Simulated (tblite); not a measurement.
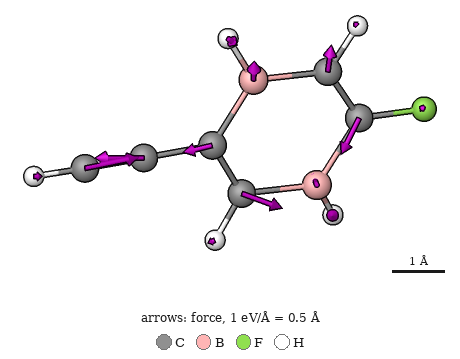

Starting geometry of C$_{6}$H$_{5}$B$_{2}$F with the computed forces as purple arrows. Style: ball-and-stick. Shown at a tilt.

Level of theory: GFN2-xTB geometry optimisation, gas phase in tblite 0.8.0. 

> What follows when this structure is relaxed?

It isn't relaxed: the largest force vector, on a C atom, is 2.30 eV/Å. The final displacements follow the starting forces only in part (cosine between the two patterns 0.31). The largest move after the best rigid fit is that of an H atom, 0.27 Å. Largest moves by element: H 0.27 Å, F 0.12 Å, B 0.11 Å, C 0.11 Å. Among the contacts that change: B–C 1.542 → 1.575 Å, B–H 1.199 → 1.169 Å, B–C 1.563 → 1.537 Å, C–C 1.229 → 1.204 Å. Bond angles that change, for instance: B–C–C 116.2° → 123.9°, C–B–H 116.1° → 120.9°, C–C–B 124.0° → 119.5°. The energy falls by 7.03 kcal/mol in 66 geometry steps.

Timing: the GFN2-xTB geometry optimisation behind this (14 atoms in its input) took 0.39 s (wall time) on one thread of Arm Neoverse V1, with a peak memory of 0.17 GiB. The host was shared, so the time is rough.
